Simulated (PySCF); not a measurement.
## Run report: C5H10O, excited-state calculation

- system: C5H10O (1,2-epoxypentane)
- method: TDDFT PBE0/6-311+G(2d,p), vertical, gas phase, core orbitals frozen in the response (PySCF 2.14.0)

The geometry comes from this level: GFN2-xTB. It belongs to a series of runs on one base structure; here: PBE0/6-311+G(2d,p); 6 states.

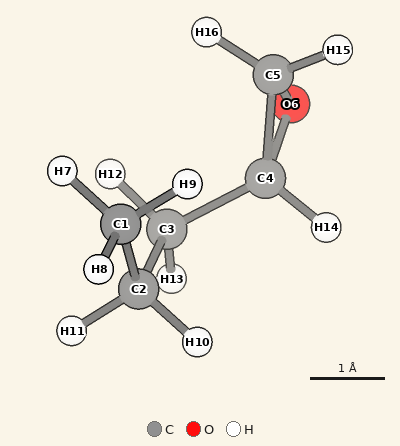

*The input geometry (ball-and-stick view, seen at a tilt; atoms are numbered from 1 in the order of the input).*

Bond lengths as drawn: C–C 1.46 to 1.53 Å, C–H 1.08 to 1.09 Å and C–O 1.40 Å.

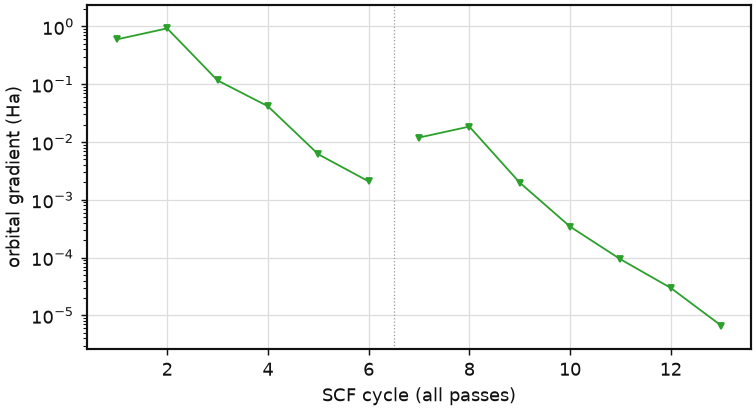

*Convergence of the self-consistent field: orbital gradient against the SCF cycle. The dotted line marks the change from a coarse to the final integration grid.*

The first 6 cycles use a coarse grid, the final grid takes over at cycle 7, and the field converges after 13 cycles in all.

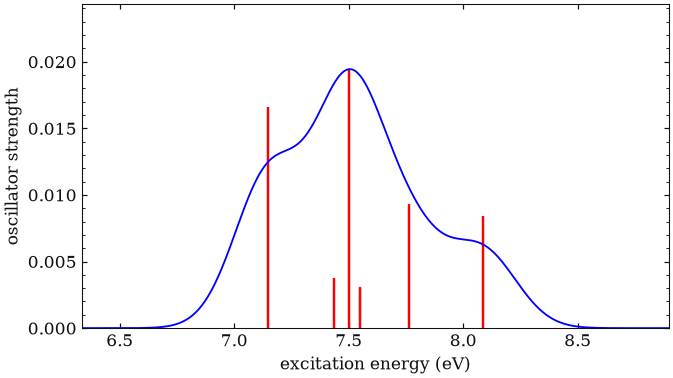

*Computed excitations as sticks (degenerate states added up, dark ones marked on the axis), with a Gaussian envelope of 0.35 eV full width at half maximum, scaled to the tallest.*

Of the 6 states the lowest lies at 7.15 eV (f = 0.017); the strongest line is at 7.50 eV, or 165 nm (f = 0.019).

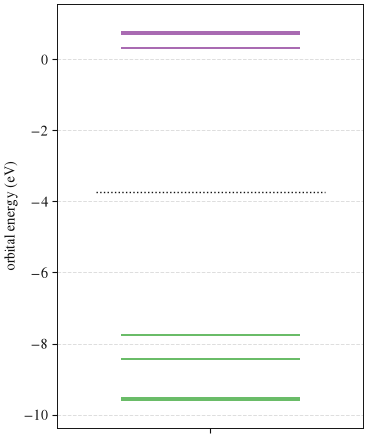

*Orbital energies near the frontier; the dotted line parts filled from empty levels, and levels within 0.02 eV of each other stand side by side.*

Highest filled −7.77 eV, lowest empty 0.32 eV, 8.09 eV apart.

The input that produced these results follows, with the program's output.

**Input**
```
{"job": {"kind": "uv", "xc": "PBE0", "basis": "6-311+G(2d,p)", "nstates": 6, "ntriplets": 2, "tda": false}, "charge": 0, "multiplicity": 1}
C      1.479425     0.990393     0.107014
C      0.864542     0.306986    -1.108558
C     -0.076294    -0.837801    -0.729714
C     -1.298823    -0.343066     0.008047
C     -1.387065    -0.364824     1.469439
O     -2.091083    -1.279163     0.679292
H      2.035346     0.273774     0.707006
H      2.164160     1.774332    -0.207101
H      0.708397     1.436861     0.729430
H      0.313831     1.042368    -1.699591
H      1.662228    -0.092740    -1.737494
H      0.447630    -1.566053    -0.107567
H     -0.406923    -1.350560    -1.636436
H     -1.862509     0.426579    -0.518189
H     -1.992313     0.371468     1.987087
H     -0.568147    -0.779611     2.045925
```

The first line tells a small driver script what to run in PySCF; the rest is the geometry in Å.

Run as:
```bash
OMP_NUM_THREADS=1 python <driver script> task.json out
```

**What the program printed**
```
coarse grid: 12720 points
cycle   1  E = -271.4178108131  dE =  7.479e-01  |g| = 5.973e-01  |ddm| = 3.289e+00
cycle   2  E = -271.3285381842  dE =  8.927e-02  |g| = 9.262e-01  |ddm| = 2.989e+00
cycle   3  E = -271.4912402516  dE = -1.627e-01  |g| = 1.165e-01  |ddm| = 2.386e+00
cycle   4  E = -271.4936673473  dE = -2.427e-03  |g| = 4.165e-02  |ddm| = 1.400e-01
cycle   5  E = -271.4940635966  dE = -3.962e-04  |g| = 6.151e-03  |ddm| = 6.576e-02
cycle   6  E = -271.4940710307  dE = -7.434e-06  |g| = 2.086e-03  |ddm| = 1.019e-02
final grid: 120968 points
cycle   7  E = -271.4920183892  dE = -7.258e-05  |g| = 1.195e-02  |ddm| = 9.329e-02
cycle   8  E = -271.4919798781  dE =  3.851e-05  |g| = 1.852e-02  |ddm| = 2.864e-02
cycle   9  E = -271.4920462714  dE = -6.639e-05  |g| = 1.987e-03  |ddm| = 2.084e-02
cycle  10  E = -271.4920470520  dE = -7.806e-07  |g| = 3.447e-04  |ddm| = 3.002e-03
cycle  11  E = -271.4920470784  dE = -2.639e-08  |g| = 9.392e-05  |ddm| = 5.699e-04
cycle  12  E = -271.4920470802  dE = -1.869e-09  |g| = 2.992e-05  |ddm| = 1.647e-04
cycle  13  E = -271.4920470804  dE = -1.917e-10  |g| = 6.683e-06  |ddm| = 4.028e-05
converged SCF energy = -271.4920470804

Static polarisability (au): isotropic 61.543, principal 55.197 61.708 67.724

Singlet excitations
state   eV       nm        f      main configurations
  1   7.1475    173.5   0.01662   H->L 0.90
  2   7.4367    166.7   0.00377   H->L+1 0.34, H->L+3 0.32, H->L+2 0.19
  3   7.4996    165.3   0.01944   H->L+2 0.63, H->L+3 0.30
  4   7.5494    164.2   0.00309   H->L+1 0.61, H->L+3 0.20, H->L+2 0.10
  5   7.7639    159.7   0.00933   H-1->L 0.93
  6   8.0856    153.3   0.00839   H->L+4 0.45, H-1->L+1 0.23, H-1->L+2 0.16

Triplet excitations (Tamm-Dancoff, eV): 7.0225 7.2209
```

**Key numbers**

| quantity | value |
| --- | --- |
| outcome | converged |
| total energy | −271.492047 hartree |
| HOMO | −7.77 eV |
| LUMO | 0.32 eV |
| dipole moment | 1.96 D |
| mean polarisability | 61.54 a.u. |
| lowest singlet excitation | 7.15 eV |
| hardware | 1 CPU thread, shared host |
| wall time | 34 s |
| peak memory | 0.87 GiB |

Settings chosen away from the usual ones: PBE0/6-311+G(2d,p); 6 states.

Hardware: one thread of Arm Neoverse V1. The machine was shared with other jobs.
